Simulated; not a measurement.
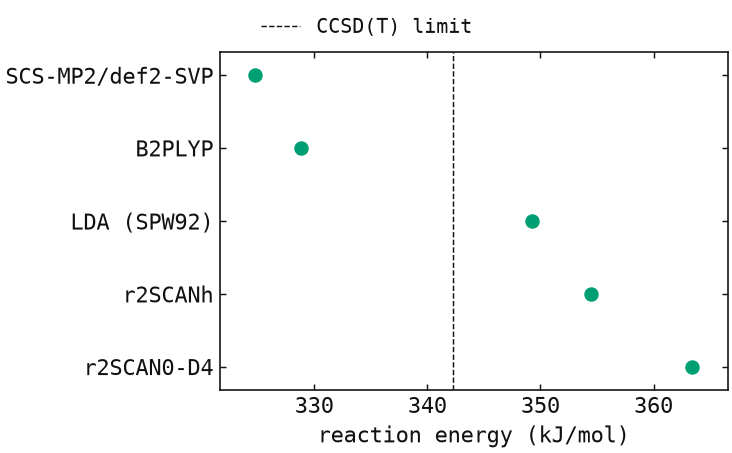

Electronic reaction energy of CH₅Cl₂NSi (N[SiH](Cl)CCl) → CH₂Cl₂ (ClCCl) + SiNH₃ (N[SiH]) [singlet] (SMILES in brackets) at several levels (functionals in def2-TZVPP unless a basis is named), isolated molecules at PBE0-D4 triple-zeta geometries, minima by their frequencies, no zero-point or thermal terms. The line is frozen-core CCSD(T) at the basis limit (MP2 extrapolated from triple and quadruple zeta, plus CCSD(T) less MP2 in a smaller set). B2PLYP holds a correlation term that converges slowly with the basis, so part of the distance to the limit is basis error. No dispersion term is added to B2PLYP and r2SCANh. The distance of SCS-MP2/def2-SVP to the limit includes basis error. The limit lies 8.8 kJ/mol from CCSD(T)/def2-TZVPP, so the line itself is uncertain by a part of that.

Question: What do zero-point energy and temperature add?

Answer: Zero-point change −7.2 kJ/mol; at 298.15 K and 1 bar the CCSD(T) limit plus thermal terms gives an enthalpy of reaction of 336.3 and a free energy of 290.1 kJ/mol (harmonic PBE0-D4 modes, ideal gas).

Question: Give the values.

Answer:
| level | kJ/mol | less CCSD(T) limit |
| --- | --- | --- |
| SCS-MP2/def2-SVP | 324.7 | −17.6 |
| B2PLYP | 328.9 | −13.4 |
| LDA (SPW92) | 349.2 | 6.9 |
| r2SCANh | 354.5 | 12.2 |
| r2SCAN0-D4 | 363.4 | 21.1 |
| CCSD(T) limit | 342.3 | 0.0 |

Caveats: one conformer of each flexible molecule.
